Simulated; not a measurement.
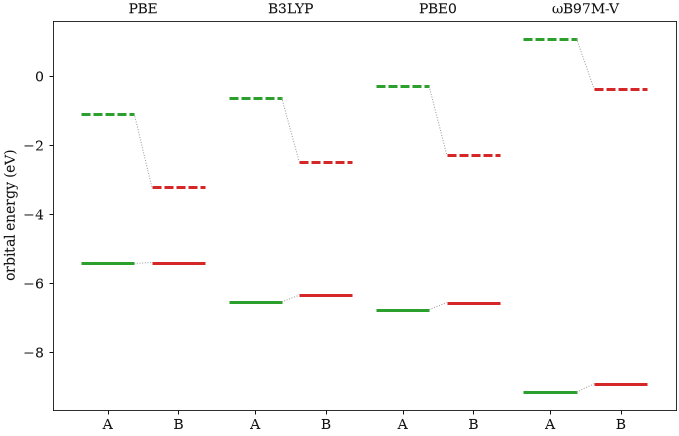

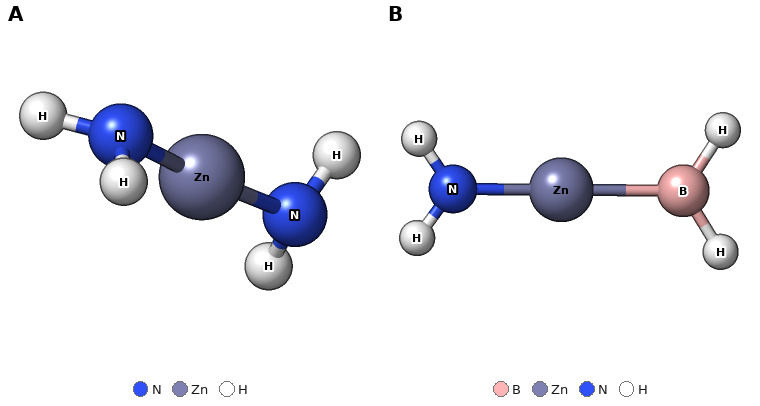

One change: A, ZnN₂H₄ (SMILES [NH2][Zn][NH2]), becomes B, ZnBNH₄ (SMILES [BH2][Zn][NH2]). NH₂ on Zn is replaced by BH₂. HOMO (solid) and LUMO (dashed) computed in def2-TZVPP at PBE0-D4/def2-TZVP geometries, both minima by their frequencies, gas phase. Empty levels above zero depend strongly on the basis.

### What does the change do to HOMO and LUMO?

PBE: the HOMO rises by 0.03 eV, the LUMO falls by 2.13 eV, and the separation goes from 4.34 to 2.18 eV. B3LYP: the HOMO rises by 0.19 eV, the LUMO falls by 1.87 eV, and the separation goes from 5.92 to 3.85 eV. PBE0: the HOMO rises by 0.20 eV, the LUMO falls by 1.99 eV, and the separation goes from 6.47 to 4.27 eV. ωB97M-V: the HOMO rises by 0.24 eV, the LUMO falls by 1.47 eV, and the separation goes from 10.24 to 8.52 eV.

### Do the functionals agree on the effect?

They agree on the direction for both levels; the HOMO shift lies between 0.03 and 0.24 eV and the LUMO shift between −2.13 and −1.47 eV, while the separations themselves differ by up to 6.3 eV between functionals.
